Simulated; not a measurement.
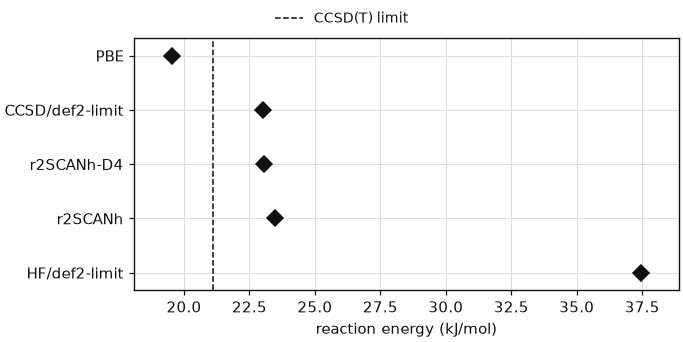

Electronic reaction energy of GaHSClF ([F][Ga]([SH])[Cl]) + H₂S (S) → GaH₂S₂F ([F][Ga]([SH])[SH]) + HCl (Cl) (SMILES in brackets) at several levels (functionals in def2-TZVPP unless a basis is named), isolated molecules at PBE0-D4 triple-zeta geometries, minima by their frequencies, no zero-point or thermal terms. The line is frozen-core CCSD(T) at the basis limit (MP2 extrapolated from triple and quadruple zeta, plus CCSD(T) less MP2 in a smaller set). No dispersion term is added to PBE and r2SCANh.

Q: What do zero-point energy and temperature add?

A: Zero-point change −0.6 kJ/mol; at 298.15 K and 1 bar the CCSD(T) limit plus thermal terms gives an enthalpy of reaction of 21.1 and a free energy of 23.5 kJ/mol (harmonic PBE0-D4 modes, ideal gas).

Q: What range do the values span, the line included?

A: From 19.5 kJ/mol (PBE) to 37.5 kJ/mol (HF/def2-limit).

Note: no scalar relativity up to krypton; outer-core shells are correlated without core-valence functions, which makes the correlated values less sure.
